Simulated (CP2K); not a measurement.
# KBr (SMILES [K][Br]) at revPBE-D3(BJ)/TZV2P-MOLOPT-PBE-GTH (core potential)

Aim: the vertical singlet–triplet gap of KBr at revPBE-D3(BJ)/TZV2P-MOLOPT-PBE-GTH (core potential), from 2 runs. 

The calculation is run with CP2K 2026.2.

2 further runs of the same task are left out: 1 that didn't finish, 1 set aside as unsound or not needed.

## Step 1: The molecule

KBr has 2 atoms, charge 0, and is taken as a singlet. SMILES: `[K][Br]`. The coordinates come from a PBE0-D4/def2-TZVP relaxation.

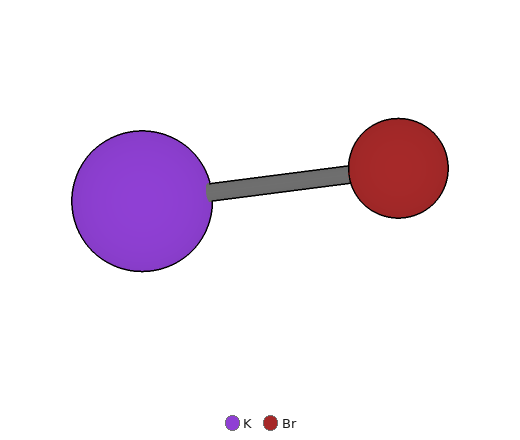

The structure, seen from a chosen angle (potassium purple, bromine red).

## Step 2: A single-point energy at revPBE-D3(BJ)/TZV2P-MOLOPT-PBE-GTH (core potential)

Input file run.inp:

```
&FORCE_EVAL
   METHOD Quickstep
   &DFT
      BASIS_SET_FILE_NAME BASIS_MOLOPT_UZH
      POTENTIAL_FILE_NAME POTENTIAL_UZH
      &QS
         METHOD GPW
         EPS_DEFAULT 1.0E-10
      &END QS
      &MGRID
         CUTOFF 400
         REL_CUTOFF 50
         NGRIDS 4
      &END MGRID
      &POISSON
         PERIODIC NONE
         POISSON_SOLVER MULTIPOLE
      &END POISSON
      &SCF
         SCF_GUESS ATOMIC
         EPS_SCF 1.0E-06
         MAX_SCF 100
         ADDED_MOS 5
         &DIAGONALIZATION
            ALGORITHM STANDARD
         &END DIAGONALIZATION
         &MIXING
            METHOD BROYDEN_MIXING
            ALPHA 0.4
            NBUFFER 8
         &END MIXING
      &END SCF
      &XC
         &XC_FUNCTIONAL
            &PBE
               PARAMETRIZATION REVPBE
            &END PBE
         &END XC_FUNCTIONAL
         &VDW_POTENTIAL
            POTENTIAL_TYPE PAIR_POTENTIAL
            &PAIR_POTENTIAL
               TYPE DFTD3(BJ)
               PARAMETER_FILE_NAME dftd3.dat
               REFERENCE_FUNCTIONAL revPBE
               R_CUTOFF 15
            &END PAIR_POTENTIAL
         &END VDW_POTENTIAL
      &END XC
      &PRINT
         &MOMENTS
            PERIODIC F
            REFERENCE COM
            MAX_MOMENT 1
         &END MOMENTS
         &MO ON
            ENERGIES T
            OCCUPATION_NUMBERS T
            NDIGITS 6
            &EACH
               QS_SCF 0
            &END EACH
            ADD_LAST NUMERIC
         &END MO
         &HIRSHFELD OFF
         &END HIRSHFELD
      &END PRINT
   &END DFT
   &SUBSYS
      &CELL
         ABC 11.8 10.3 10.6
         PERIODIC NONE
      &END CELL
      &COORD
         K      7.112250     4.720400     5.911350
         Br     4.687750     5.579600     4.688650
      &END COORD
      &KIND K
         BASIS_SET TZV2P-MOLOPT-PBE-GTH-q9
         POTENTIAL GTH-PBE-q9
      &END KIND
      &KIND Br
         BASIS_SET TZV2P-MOLOPT-PBE-GTH-q7
         POTENTIAL GTH-PBE-q7
      &END KIND
   &END SUBSYS
&END FORCE_EVAL

&GLOBAL
   PROJECT_NAME run
   RUN_TYPE ENERGY
   PRINT_LEVEL MEDIUM
&END GLOBAL
```

The run is started by

```
$ OMP_NUM_THREADS=1 cp2k.psmp run.inp > run.out
```

What it wrote, cut to the lines that bear on the results:

```text
CP2K| version string:                                       CP2K version 2026.2
[...]
 GLOBAL| Method name                                                        CP2K
[...]
 GLOBAL| Run type                                                         ENERGY
[...]
 DFT| Spin restricted Kohn-Sham (RKS) calculation                            RKS
 DFT| Multiplicity                                                             1
[...]
 DFT| Charge                                                                   0
[...]
 FUNCTIONAL| PBE:
[...]
 QS| Method:                                                                 GPW
[...]
 QS| Density cutoff [a.u.]:                                                200.0
[...]
 QS| Relative density cutoff [a.u.]:                                        25.0
[...]
                             - Atoms:                                          2
[...]
                             - Spherical basis functions:                     52
[...]
 Number of electrons:                                                         16
[...]
     1 NoMix/Diag. 0.40E+00    1.2     0.59715994       -41.6877458850 -4.17E+01
[...]
    22 Broy./Diag. 0.40E+00    1.7     0.00000090       -41.7928991579 -1.34E-06
  *** SCF run converged in    22 steps ***
[...]
  Overlap energy of the core charge distribution:               0.00000000000000
  Self energy of the core charge distribution:                -88.02424867667234
  Core Hamiltonian energy:                                     20.30391341827940
  Hartree energy:                                              32.96893323206370
  Exchange-correlation energy:                                 -7.03972842377942
  Dispersion energy:                                           -0.00176870777685
  Total energy:                                               -41.79289915788551
[...]
                     Mulliken Population Analysis
 #  Atom  Element  Kind  Atomic population                           Net charge
       1     K        1          8.288589                              0.711411
       2     Br       2          7.711411                             -0.711411
 # Total charge                             16.000000                 -0.000000
[...]
  Dipole moment [Debye]
    X=  0.8584491E+01 Y= -0.3066733E+01 Z=  0.4355672E+01  Total=     10.1029809
 ENERGY| Total FORCE_EVAL ( QS ) energy [hartree]            -41.792899157885508
[...]
```

Run time: 35 s. Hardware: 1 thread of Intel Xeon 6975P-C (Granite Rapids), shared host; peak memory 1.7 GiB.

## Step 3: The triplet at the same level

Input file qs.inp:

```
&GLOBAL
  PROJECT qs
  RUN_TYPE ENERGY
  PRINT_LEVEL MEDIUM
&END GLOBAL
&FORCE_EVAL
  METHOD QS
  &DFT
    BASIS_SET_FILE_NAME BASIS_MOLOPT_UZH
    POTENTIAL_FILE_NAME POTENTIAL_UZH
    CHARGE 0
    MULTIPLICITY 3
    SPIN_POLARIZED T
    # Quickstep
    &QS
      METHOD GPW
      EPS_DEFAULT 1.0E-10
    &END QS
    # plane-wave cutoff in Ry
    &MGRID
      CUTOFF 400
      REL_CUTOFF 50
      NGRIDS 4
    &END MGRID
    &POISSON
      PERIODIC NONE
      POISSON_SOLVER MULTIPOLE
    &END POISSON
    &SCF
      SCF_GUESS ATOMIC
      EPS_SCF 1.0E-06
      MAX_SCF 40
      &OT ON
        MINIMIZER CG
        PRECONDITIONER FULL_SINGLE_INVERSE
        LINESEARCH 3PNT
      &END OT
      &OUTER_SCF
        EPS_SCF 1.0E-06
        MAX_SCF 10
      &END OUTER_SCF
    &END SCF
    # functional
    &XC
      &XC_FUNCTIONAL
        &PBE
          PARAMETRIZATION REVPBE
        &END PBE
      &END XC_FUNCTIONAL
      &VDW_POTENTIAL
        POTENTIAL_TYPE PAIR_POTENTIAL
        &PAIR_POTENTIAL
          TYPE DFTD3(BJ)
          PARAMETER_FILE_NAME dftd3.dat
          REFERENCE_FUNCTIONAL revPBE
          R_CUTOFF 15
        &END PAIR_POTENTIAL
      &END VDW_POTENTIAL
    &END XC
    &PRINT
      &MOMENTS
        PERIODIC F
        REFERENCE COM
        MAX_MOMENT 1
      &END MOMENTS
      &MO_CUBES
        NLUMO 1
        NHOMO -1
        WRITE_CUBE F
      &END MO_CUBES
      &HIRSHFELD OFF
      &END HIRSHFELD
    &END PRINT
  &END DFT
  &SUBSYS
    # box in angstrom
    &CELL
      ABC [angstrom] 11.8 10.3 10.6
      PERIODIC NONE
    &END CELL
    &COORD
      UNIT bohr
      K      2.3186940    -0.8687071     1.1591580
      Br    -2.2629470     0.7549456    -1.1514101
    &END COORD
    &TOPOLOGY
      &CENTER_COORDINATES
      &END CENTER_COORDINATES
    &END TOPOLOGY
    &KIND K
      BASIS_SET TZV2P-MOLOPT-PBE-GTH-q9
      POTENTIAL GTH-PBE-q9
    &END KIND
    &KIND Br
      BASIS_SET TZV2P-MOLOPT-PBE-GTH-q7
      POTENTIAL GTH-PBE-q7
    &END KIND
  &END SUBSYS
&END FORCE_EVAL
```

The run is started by

```
$ OMP_NUM_THREADS=1 cp2k.psmp -i qs.inp > qs.out 2>&1
```

What it wrote, cut to the lines that bear on the results:

```text
CP2K| version string:                                       CP2K version 2026.2
[...]
 GLOBAL| Method name                                                        CP2K
[...]
 GLOBAL| Run type                                                         ENERGY
[...]
 DFT| Spin unrestricted (spin-polarized) Kohn-Sham calculation               UKS
 DFT| Multiplicity                                                             3
[...]
 DFT| Charge                                                                   0
[...]
 FUNCTIONAL| PBE:
[...]
 QS| Method:                                                                 GPW
[...]
 QS| Density cutoff [a.u.]:                                                200.0
[...]
 QS| Relative density cutoff [a.u.]:                                        25.0
[...]
                             - Atoms:                                          2
[...]
                             - Spherical basis functions:                     52
[...]
 Number of electrons:                                                          9
[...]
     1 OT CG       0.64E-01    2.0     0.11032374       -40.6175307909 -4.06E+01
[...]
    30 OT CG       0.81E-01    2.2     0.00000096       -41.6371710300 -4.89E-11
  *** SCF run converged in    30 steps ***
[...]
  Overlap energy of the core charge distribution:               0.00000000000000
  Self energy of the core charge distribution:                -88.02424867667234
  Core Hamiltonian energy:                                     20.27450161502222
  Hartree energy:                                              33.02311264465332
  Exchange-correlation energy:                                 -6.90876790526759
  Dispersion energy:                                           -0.00176870777800
  Total energy:                                               -41.63717103004240
[...]
                     Mulliken Population Analysis
 #  Atom  Element  Kind  Atomic population (alpha,beta) Net charge  Spin moment
       1     K        1         5.029146     4.018098    -0.047244     1.011047
       2     Br       2         3.970854     2.981902     0.047244     0.988953
 # Total charge and spin        9.000000     7.000000    -0.000000     2.000000
[...]
  Dipole moment [Debye]
    X= -0.1991933E+01 Y=  0.7422795E+00 Z= -0.1098529E+01  Total=      2.3928106
[...]
 HOMO - LUMO gap [eV] :    0.438902
 ENERGY| Total FORCE_EVAL ( QS ) energy [hartree]            -41.637171030042396
[...]
```

Wall time 5.6 min (1 thread of Intel Xeon 6975P-C (Granite Rapids), shared host); peak memory 1.2 GiB.

## Step 4: Summary of results

Level: revPBE-D3(BJ)/TZV2P-MOLOPT-PBE-GTH (core potential).

| quantity | value |
| --- | --- |
| singlet: total energy | -41.79290 Eh |
| singlet: dipole moment | 10.10 D |
| singlet: HOMO energy | -4.54 eV |
| singlet: LUMO energy | -1.82 eV |
| singlet: HOMO–LUMO gap | 2.72 eV |
| singlet: dispersion energy | -4.64 kJ/mol |
| triplet: total energy | -41.63717 Eh |
| triplet: dipole moment | 2.39 D |
| triplet: HOMO energy (highest over α and β) | -2.05 eV |
| triplet: dispersion energy | -4.64 kJ/mol |
| triplet: ⟨S²⟩ | 2.003 |
| vertical energy of the triplet above the singlet | 4.238 eV |

What this shows: At this shape the triplet lies 4.24 eV (98 kcal/mol) above the singlet.
